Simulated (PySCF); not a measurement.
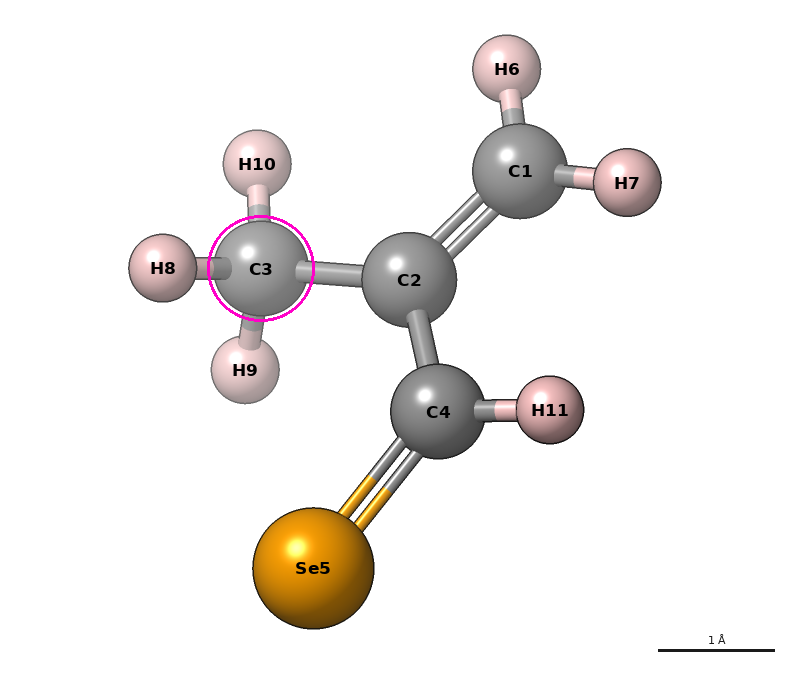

Orthographic view. Depth is shown by fading: the farther an atom, the more it takes the colour of the background. Computed geometry: PBE0-D3(BJ)/def2-SVP optimisation. No frequency run is at hand to confirm it as a minimum.

### Which atoms are bonded to the circled atom?

The circled atom is C3; it is bonded to C2, H8, H9, H10.

### Of C3 and H8, which is nearer the viewer?

H8; the bond to C3 points away from the viewer, so it looks shorter than its 1.10 Å.

### Which two atoms are farthest apart in space?

Se5 and H6, 5.01 Å.

### What is the shortest path along bonds from the circled atom to H11?

C3–C2–C4–H11, 3 bonds; through space the two are 3.51 Å apart.

The PBE0-D3(BJ)/def2-SVP geometry optimisation behind this (11 atoms in its input) took 34 s on one thread of AMD EPYC 7B13, with a peak memory of 0.52 GiB. The host was shared with other jobs, which can slow a run.
